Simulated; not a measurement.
**Single-point calculation, with input and output: CdSiN2**

- system: CdSiN2 (4 atoms in the cell)
- method: DFT, HSE06, plane waves, PAW, no spin polarisation (unnamed code)

The structure was built on a prototype by a generator; it need not be a known phase. The geometry comes from this level: r2SCAN.

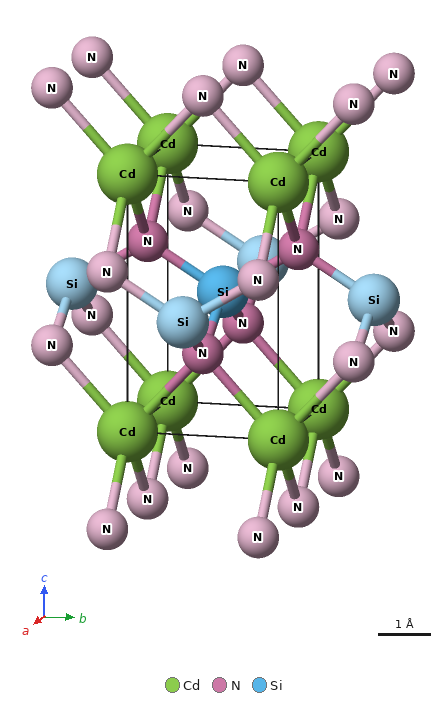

Figure 1. The structure as given in the input (ball-and-stick view of the cell of the calculation, seen slightly off an axis; neighbours outside the cell are drawn fainter). Near neighbours in the crystal (not all of them lie inside the picture): Cd has 4 N at 2.23 Å; N has 2 Cd at 2.23 Å and 2 Si at 1.77 Å; Si has 4 N at 1.77 Å.

### Summary

| quantity | value |
| --- | --- |
| outcome | converged |
| space group (tolerance 0.01 Å) | P-4m2 (115) |
| electrons treated | 34 |
| free energy | −9663.7607 eV |
| Fermi energy | 10.839 eV |
| gap on the k-point mesh | 2.40 eV |
| pressure | −0.99 GPa |
| largest force (length of the vector) | 0.068 eV/Å |
| hardware | 4 threads of Arm Neoverse V2, 24 GiB of memory available, shared host |
| wall time | 13 s (CPU time 43 s) |
| peak memory | 0.91 GiB |

### Notes

Warnings of the run: the exchange loop's threshold is looser than advised for the stress; the SCF threshold is looser than advised for the printed stress.

### Input file
```yaml
crystal:
  lattice:
    - [3.0339884469, 0.0, 0.0]
    - [0.0, 3.0339884469, 0.0]
    - [0.0, 0.0, 5.1102333306]
  atoms:
    - { symbol: Cd, position: [0.0, 0.0, 0.0] }
    - { symbol: "N", position: [0.0, 0.5, 0.3197391371] }
    - { symbol: Si, position: [0.5, 0.5, 0.5] }
    - { symbol: "N", position: [0.5, 0.0, 0.6802608629] }
kpoints:
  mp_grid: { grid: [4, 4, 4] }
  band_path:
    path:
      - [0.0, 0.0, 0.0]
      - [0.0, 0.5, 0.0]
      - [0.5, 0.5, 0.0]
      - [0.0, 0.0, 0.5]
      - [0.0, 0.5, 0.5]
      - [0.5, 0.5, 0.5]
    npoints: 1
hamiltonian:
  xc: hse06
scf:
  occupations: { method: fixed }
  n_extra_bands: 5
output:
  forces: true
  stress: true
  eigenvalues: true
```

Command:
```bash
dft run input.yaml --threads 4 --pin off --max-ram 3686MiB --backend cpu --events-out ev --progress --plain --runs-dir out
```

### What the program printed
```
Warning: output.stress: scf.convergence.dr2_threshold = 1e-7 eV (the SCF's general default) is looser than the 4e-10 eV advised for a printed stress (1e-10 eV for each atom of the cell: 4). What an SCF threshold leaves in a stress goes as its square root, and in the free energy as the threshold itself, and one threshold admits the most on a small cell: of the crystals measured, under no hybrid functional and no lock of the moments, on runs that ended without the residual-converged pass, on stresses that held no estimate of that error, the worst erred by over 100 MPa in a component at 1e-7 eV an atom and by under 5 at 1e-10. Set scf.convergence.dr2_threshold to 4e-10 eV or tighter. The threshold is an SCF's pass mark: one that does not reach it within its budget of iterations ends unconverged, or closes short of it on a stop that the run arms, and scf.convergence.dr2_threshold's page says what that costs each kind of run
Warning: output.stress: scf.exx.energy_threshold = 1e-6 eV is looser than the 4e-8 eV advised for a stress under a hybrid functional (1e-8 eV for each atom of the cell: 4). Every SCF of the exchange loop can meet its threshold on dr2 while the loop round them stops early: no threshold on dr2 bounds what that leaves in the stress. Set scf.exx.energy_threshold to 4e-8 eV or tighter. The threshold is the loop's pass mark: a loop that does not reach it within its budget of cycles ends unconverged, and scf.exx.energy_threshold's page has the law
scf.n_extra_bands = 5 over 17 filled bands (N_el = 34.0): the run solves 22 bands
Engine: dft, aarch64-unknown-linux-gnu
Pseudopotentials: kind: paw
Pseudopotential: Cd, paw, valence charge 20, recommended cutoff 420 eV (normal), Cd.paw
Pseudopotential: N, paw, valence charge 5, recommended cutoff 420 eV (normal), N.paw
Pseudopotential: Si, paw, valence charge 4, recommended cutoff 420 eV (normal), Si.paw
Functional definition: HSE06
  parameter a = 0.25
  parameter omega = 0.11/bohr
  exchange = pbe_x - a*pbe_x_sr(omega) + a*exact_x_sr(omega)
  correlation = pbe_c
davidson cushion auto → on  (no smearing: the cushion is to keep the highest requested band from converging to the state above it; pin scf.eigensolver.cushion to override)
Crystal: 4 atoms, lattice volume = 47.040 Å³
Basis set: ecut = 420 eV, 913 PW (Γ), exchange–correlation on 48×48×72 points (8 copies of the dense FFT grid, shifted against one another)
Bands: 22, of which v1, the nominal top of the filled ones, is band 17 counted from 1 (16 counted from 0)
Symmetry: 8 space group operations
Space group: P-4m2 (ITA 115), of the structure as read, at distance tolerance 3.6e-5 Å
k-points: 18 of 64 (time reversal used)
Non-local potential: Cd, projectors of the file, l = 0: 3, l = 1: 2, l = 2: 2, l = 3: 1
Non-local potential: N, projectors of the file, l = 0: 2, l = 1: 2, l = 2: 1
Non-local potential: Si, projectors of the file, l = 0: 2, l = 1: 2, l = 2: 2
PAW form: soft (Blöchl's): semilocal exchange-correlation on the pseudo side does not see the compensation charge
PAW frozen core: Cd, regenerated for the run's functional, and the local potential with it (the file was generated under x = pbe(κ = 0.804, μ = 0.2195149727645171), c = pbe(β = 0.06672455060314922))
PAW frozen core: N, regenerated for the run's functional, and the local potential with it (the file was generated under x = pbe(κ = 0.804, μ = 0.2195149727645171), c = pbe(β = 0.06672455060314922))
PAW frozen core: Si, regenerated for the run's functional, and the local potential with it (the file was generated under x = pbe(κ = 0.804, μ = 0.2195149727645171), c = pbe(β = 0.06672455060314922))
PAW one-centre angular grid: Cd, 590 points (default); XC on 64 Gauss nodes
PAW one-centre angular grid: N, 110 points (default); XC on 64 Gauss nodes
PAW one-centre angular grid: Si, 110 points (default); XC on 64 Gauss nodes
Initial density: superposition of atomic densities (neutral atoms: chi_scale 0, normalization atom), corrected by the library's trained network
Initial wavefunctions: pseudopotential atomic-orbital guess
Functional: x = pbe(κ = 0.804, μ = 0.2195149727645171), c = pbe(β = 0.06672455060314922), warm-up for x = pbe(κ = 0.804, μ = 0.2195149727645171) + 0.25 (exact − pbe) at short range (hse, ω = 0.20786987370883472 Å⁻¹), c = pbe(β = 0.06672455060314922); HSE06 as pw.x's `hse` composes it (authors' and Libxc's form: `xc: wpbeh`)
SCF iter   1: F=—  HF=-9659.652866 eV  |F-HF|=—  |Δ(HF+E_count)|=         —  Δρ=3.10e-3  dr2=2.50e-3  ethr=1.77e-3  ⟨swp⟩=7.9  Hψ=1827  notcnv=0
preconditioner: auto → none  [insulator: Δε(μ)=1.158 eV  Ē_g=13.567 eV  n_scr=16 (ndim 8)  ℏωp=27.6 eV  f_vac=0.000]
SCF iter   2: F=—  HF=-9659.653333 eV  |F-HF|=—  |Δ(HF+E_count)|=   4.67e-4  Δρ=1.61e-3  dr2=6.82e-4  ethr=7.34e-6  ⟨swp⟩=4.3  Hψ=1286  notcnv=0  defer=5
SCF iter   3: F=—  HF=-9659.653367 eV  |F-HF|=—  |Δ(HF+E_count)|=   3.38e-5  Δρ=6.83e-4  dr2=1.40e-4  ethr=2.01e-6  ⟨swp⟩=3.1  Hψ=1035  notcnv=0  defer=1
iter 4 solved again at ethr=3.46e-8 eV; its pass at ethr=4.13e-7 eV (dr2=1.18e-5 eV) is discarded
SCF iter   4: F=-9659.653409 eV  HF=-9659.653407 eV  |F-HF|=2.51e-6  |Δ(HF+E_count)|=   3.93e-5  Δρ=1.94e-4  dr2=1.18e-5  ethr=3.46e-8  ⟨swp⟩=2.0  Hψ=1928  notcnv=0
SCF 1 stopped early in 4 iterations: F = -9659.653409 eV  dr2 = 1.18e-5
  greatest PAW one-centre occupation: 1.000 electrons in one spin orbital (limit 2), on the Cd atom at site 0 (counted from 0), in its partial waves of l = 0
Initial density: handed on by an earlier stage of this run
Initial wavefunctions: those handed on with the density
Functional: x = pbe(κ = 0.804, μ = 0.2195149727645171) + 0.25 (exact − pbe) at short range (hse, ω = 0.20786987370883472 Å⁻¹), c = pbe(β = 0.06672455060314922); HSE06 as pw.x's `hse` composes it (authors' and Libxc's form: `xc: wpbeh`)
Exchange kernel: α = 0.2500, screened, ω = 0.2079 Å⁻¹, Wigner–Seitz truncation, v(0) = 1002.7769 eV·Å³, q-mesh 4×4×4, nearest image of the exchange supercell L = 12.14 Å, pair-density grid 15×15×25, without the augmentation charges, whose exchange is taken in its separable form by FFT convolution over the k-point mesh (sized by the pseudopotential files, 24×24×36 at the most), smooth part of the exact exchange by density-matrix convolution
Frozen-core exchange: fock
SCF iter   1: F=—  HF=-9663.761088 eV  |F-HF|=—  |Δ(HF+E_count)|=         —  Δρ=9.04e-3  dr2=3.13e-2  ethr=3.47e-7  ⟨swp⟩=7.9  Hψ=2181  notcnv=0
preconditioner: auto → none  [insulator: Δε(μ)=2.397 eV  Ē_g=15.811 eV  n_scr=16 (ndim 8)  ℏωp=27.6 eV  f_vac=0.000]
SCF iter   2: F=—  HF=-9663.751082 eV  |F-HF|=—  |Δ(HF+E_count)|=   1.00e-2  Δρ=3.81e-3  dr2=3.95e-3  ethr=3.47e-7  ⟨swp⟩=4.2  Hψ=1608  notcnv=0
SCF iter   3: F=—  HF=-9663.761017 eV  |F-HF|=—  |Δ(HF+E_count)|=   9.93e-3  Δρ=1.99e-3  dr2=1.54e-3  ethr=3.47e-7  ⟨swp⟩=4.1  Hψ=1570  notcnv=0
SCF iter   4: F=—  HF=-9663.760533 eV  |F-HF|=—  |Δ(HF+E_count)|=   4.85e-4  Δρ=3.90e-4  dr2=5.51e-5  ethr=3.47e-7  ⟨swp⟩=4.0  Hψ=1363  notcnv=0
SCF iter   5: F=—  HF=-9663.760666 eV  |F-HF|=—  |Δ(HF+E_count)|=   1.33e-4  Δρ=2.72e-4  dr2=3.62e-5  ethr=1.15e-7  ⟨swp⟩=3.7  Hψ=1106  notcnv=0  defer=1
SCF iter   6: F=-9663.760654 eV  HF=-9663.760656 eV  |F-HF|=1.54e-6  |Δ(HF+E_count)|=   9.60e-6  Δρ=5.90e-5  dr2=3.23e-6  ethr=1.03e-7  ⟨swp⟩=3.1  Hψ=1044  notcnv=0
SCF 2 stopped early in 6 iterations: F = -9663.760654 eV  dr2 = 3.23e-6
  Residual-converged pass: ⟨swp⟩=4.0  Hψ=1207  notcnv=0  max |occ|·‖R‖ = 6.5e-6 eV (tolerance 6.7e-6 eV)  dr2=3.30e-6  dr2_onsite=4.32e-8  max |Δocc| = 0.0e0
  greatest PAW one-centre occupation: 1.001 electrons in one spin orbital (limit 2), on the Cd atom at site 0 (counted from 0), in its partial waves of l = 1
hybrid outer 1: dexx = +1.196e-2 eV, tail = 3.31e-5 eV
Exchange kernel: α = 0.2500, screened, ω = 0.2079 Å⁻¹, Wigner–Seitz truncation, v(0) = 1002.7769 eV·Å³, q-mesh 4×4×4, nearest image of the exchange supercell L = 12.14 Å, pair-density grid 15×15×25, without the augmentation charges, whose exchange is taken in its separable form by FFT convolution over the k-point mesh (sized by the pseudopotential files, 24×24×36 at the most), smooth part of the exact exchange by density-matrix convolution
Frozen-core exchange: fock
SCF iter   1: F=—  HF=-9663.760651 eV  |F-HF|=—  |Δ(HF+E_count)|=         —  Δρ=5.52e-5  dr2=3.94e-7  ethr=4.87e-7  ⟨swp⟩=3.1  Hψ=962  notcnv=0
preconditioner: auto → none  [insulator: Δε(μ)=2.405 eV  Ē_g=15.762 eV  n_scr=16 (ndim 8)  ℏωp=27.6 eV  f_vac=0.000]
SCF iter   2: F=—  HF=-9663.760652 eV  |F-HF|=—  |Δ(HF+E_count)|=   4.00e-7  Δρ=3.32e-5  dr2=2.70e-7  ethr=1.00e-9  ⟨swp⟩=4.5  Hψ=1354  notcnv=0
SCF iter   3: F=—  HF=-9663.760652 eV  |F-HF|=—  |Δ(HF+E_count)|=   7.38e-8  Δρ=1.11e-5  dr2=1.59e-8  ethr=7.48e-10  ⟨swp⟩=3.0  Hψ=981  notcnv=0
SCF iter   4: F=-9663.760652 eV  HF=-9663.760652 eV  |F-HF|=2.00e-9  |Δ(HF+E_count)|=   9.38e-9  Δρ=2.36e-6  dr2=2.35e-9  ethr=4.50e-11  ⟨swp⟩=4.1  Hψ=1243  notcnv=0  defer=6
SCF 3 converged in 4 iterations: F = -9663.760652 eV  dr2 = 2.35e-9
  Residual-converged pass: ⟨swp⟩=3.0  Hψ=959  notcnv=0  max |occ|·‖R‖ = 6.0e-7 eV (tolerance 6.3e-7 eV)  dr2=2.38e-9  dr2_onsite=1.78e-10  max |Δocc| = 0.0e0
```

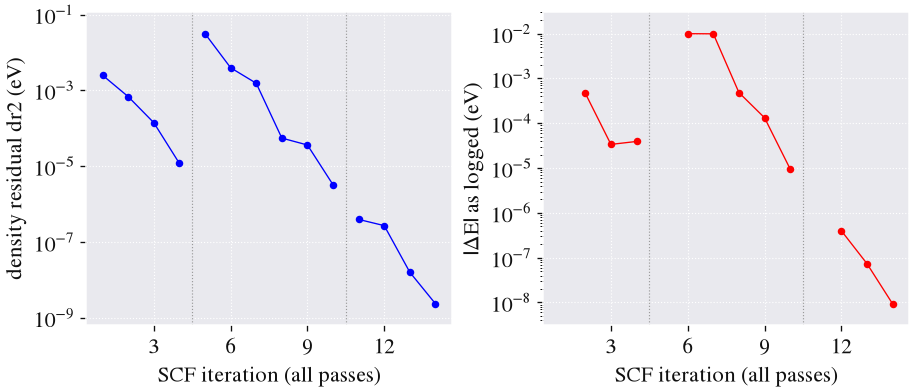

Figure 2. Convergence of the self-consistent field: density residual dr2 and size of the energy change against the SCF iteration. The run starts with a semilocal functional; after that each stretch between dotted lines is one SCF of the hybrid functional between two exact rebuilds of the exchange operator by the outer loop. Early passes are stopped at a loose threshold. The passes take 4, 6 and 4 iterations.

```
hybrid outer 2: dexx = +4.480e-7 eV, tail = 2.58e-8 eV, Δε = 2.48e-3 eV (about 8.05e-5 eV left of the loop's levels), ΔF = 9.50e-4 eV/Å (tail 4.62e-4)
the search or the solves at the SCF's close seem to have found levels that the self-consistency loop had missed (the run counts 4). By its estimate they hold under 1e-12 electrons; where the run keeps them, the occupations were computed again with them
NSCF: frozen V_eff on 6 k-points
hybrid SCF converged: 2 outer / 10 inner (+4 warm-up), last move |dexx| = 4.48e-7 eV, tail = 2.58e-8 eV
Stability not checked: this state was not tested for a lower state beside it, because the functional holds exact exchange (a hybrid, or Hartree-Fock), whose exchange loop this test does not read (fock_operator; see scf.lower_state_search)
Free energy (F): -9663.760652 eV
Frozen-core exchange: fock
Harris-Foulkes:  -9663.760652 eV  (|F-HF|=2.00e-9)
Internal energy: -9663.760652 eV  (E = F + TS)
E sigma→0 (E₀):  -9663.760652 eV
Fermi energy:    10.839206 eV
--- Per-component energies (eV) ---
  E_band       = -439.009325
  E_kinetic    = 817.296744
  E_local      = -3876.054445  (includes V_loc(G=0)·N_el)
  E_nonlocal   = 146.701095
  E_hartree    = 1781.047228
  E_xc         = -284.783639
  E_vxc        = -338.268240  (∫ρ·V_xc dr)
  E_exx        = -121.872603  (= α·E_x^exact, valence–valence)
  E_paw        = -4803.812722  (= ΣΔE_a)
  E_vpaw       = -507.031699  (= ΣTr[D̂ρ^β])
  E_aug_tail   = 0.000207  (compensation charges beyond the density's cutoff)
  E_ewald      = -3321.577101
  E_core_change = -0.705415  (= ΣΔE_core)
  E_smearing   = -0.000000  (= −TS)
  E_closure    = 0.000000  (closes the sum)
  Σ components = -9663.760652   (vs F -9663.760652, Δ=-1.82e-12)
--- Forces (eV/Å), atoms counted from 1 ---
  atom   1  Cd     0.00000000     0.00000000    -0.00000000
  atom   2  N      0.00000000    -0.00000000    -0.06807007
  atom   3  Si    -0.00000000     0.00000000     0.00000000
  atom   4  N      0.00000000     0.00000000     0.06807007
  max |Σ_I F_I| component: 3.78e-16 eV/Å
--- Stress (GPa, compression-positive) ---
       -0.435686       0.000000       0.000000
        0.000000      -0.435686       0.000000
        0.000000       0.000000      -2.088123
  P = ⅓ Tr σ = -0.9865 GPa (-9.865 kbar)
--- Band table (eV; the first three rows and the last of 18) ---
  k-point 0: bands = ["-95.6058", "-55.3914", "-55.3914", "-55.2241", "-7.6445", "-4.4827", "1.2967", "1.7313", "2.2085", "2.2085", "2.5895", "3.9829", "6.6808", "6.6808", "8.3814", "10.8220", "10.8220", "13.2442", "16.5603", "18.7615", "23.2944", "23.4486"]
  k-point 1: bands = ["-95.6058", "-55.3914", "-55.3914", "-55.2241", "-7.5414", "-4.6895", "1.0861", "1.7829", "2.1743", "2.1743", "2.5897", "4.7053", "6.8581", "6.8581", "7.7437", "10.5913", "10.5913", "14.1752", "16.4007", "18.1860", "21.2921", "24.0000"]
  k-point 2: bands = ["-95.6058", "-55.3914", "-55.3914", "-55.2242", "-7.4243", "-4.9069", "0.9504", "1.8046", "2.1411", "2.1411", "2.5898", "5.7636", "6.7838", "7.0536", "7.0536", "10.3441", "10.3441", "15.9329", "16.2810", "16.4850", "20.5052", "24.2857"]
  k-point 17: bands = ["-95.6022", "-55.4221", "-55.4221", "-55.2186", "-4.5285", "-4.5285", "1.2492", "1.7024", "2.1747", "2.1747", "2.3222", "2.8916", "5.9336", "6.2946", "7.3558", "7.3558", "8.9025", "17.7480", "17.7480", "19.8522", "19.8522", "20.9945"]
```

### File bands.tsv
```
# k_distance	band_0	band_1	band_2	band_3	band_4	band_5	band_6	band_7	band_8	band_9	band_10	band_11	band_12	band_13	band_14	band_15	band_16	band_17	band_18	band_19	band_20	band_21
# fermi_ev = 10.839206
# lock_threshold_ev = 1e-6
# [0, 0, 0] at k_distance = 0.000000
# [0, 0.5, 0] at k_distance = 1.035466
# [0.5, 0.5, 0] at k_distance = 2.070933
# [0, 0, 0.5] at k_distance = 3.659113
# [0, 0.5, 0.5] at k_distance = 4.694579
# [0.5, 0.5, 0.5] at k_distance = 5.730045
# levels_relative_to = fermi_ev
# free_energy_ev = -9663.760652
# largest_residual_norms_ev = 1.904e-4 3.016e-4 3.061e-4 6.601e-5 3.019e-4 3.024e-4 1.637e-3 1.114e-3 1.632e-3 8.402e-4 7.685e-4 1.109e-3 1.182e-3 7.048e-4 7.072e-4 8.869e-4 8.627e-4 9.262e-4 9.282e-4 7.896e-4 9.859e-4 8.662e-4
0.000000	-106.444991	-66.230590	-66.230590	-66.063336	-18.483710	-15.321929	-9.542541	-9.107893	-8.630730	-8.630730	-8.249662	-6.856332	-4.158445	-4.158445	-2.457783	-0.017220	-0.017220	2.404955	5.721133	7.922307	12.455241	12.609379
1.035466	-106.443207	-66.263859	-66.228292	-66.060468	-16.560131	-15.921674	-10.115794	-9.412158	-8.685353	-8.521206	-8.108965	-6.529337	-5.284593	-3.356826	-3.320468	-3.151547	-0.104399	5.403169	6.799470	6.923803	11.069586	11.709199
2.070933	-106.441363	-66.261302	-66.261302	-66.057742	-15.339409	-15.339409	-10.200999	-8.944595	-8.944595	-8.743769	-8.161693	-7.936592	-5.290051	-4.122427	-2.583429	-2.583429	-1.765775	4.086042	4.086042	8.294714	8.532071	12.515239
3.659113	-106.444983	-66.230565	-66.230565	-66.063382	-18.263535	-15.746070	-9.888779	-9.034606	-8.698146	-8.698146	-8.249425	-5.075612	-4.055453	-3.785575	-3.785575	-0.495073	-0.495073	5.093735	5.441791	5.645803	9.665956	13.446450
4.694579	-106.443173	-66.263871	-66.228274	-66.060508	-16.589165	-15.851722	-9.343808	-8.870310	-8.678591	-8.665436	-8.596529	-8.537622	-5.831136	-3.340828	-1.881835	-1.382305	0.000000	4.463947	5.461530	7.734977	10.669007	11.064025
5.730045	-106.441374	-66.261320	-66.261320	-66.057757	-15.367660	-15.367660	-9.590036	-9.136803	-8.664548	-8.664548	-8.517019	-7.947637	-4.905570	-4.544593	-3.483361	-3.483361	-1.936710	6.908770	6.908770	9.013009	9.013009	10.155262
```

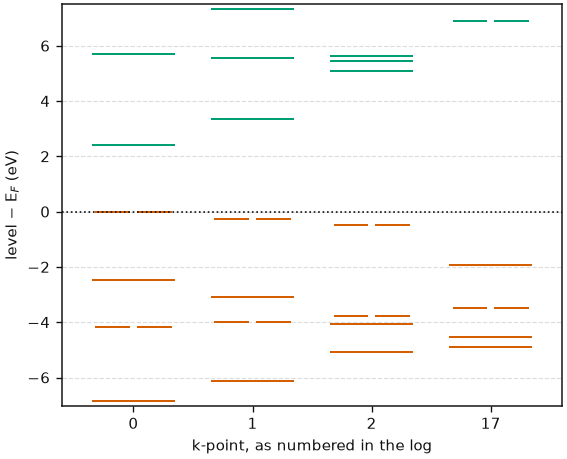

Figure 3. Kohn–Sham levels near the Fermi level (dotted) at the few k-points that the log prints; levels within 0.02 eV of each other stand side by side. Among these points the highest filled and lowest empty levels are 2.42 eV apart; the gap on the full mesh, 2.40 eV, has an edge at a point that isn't printed.
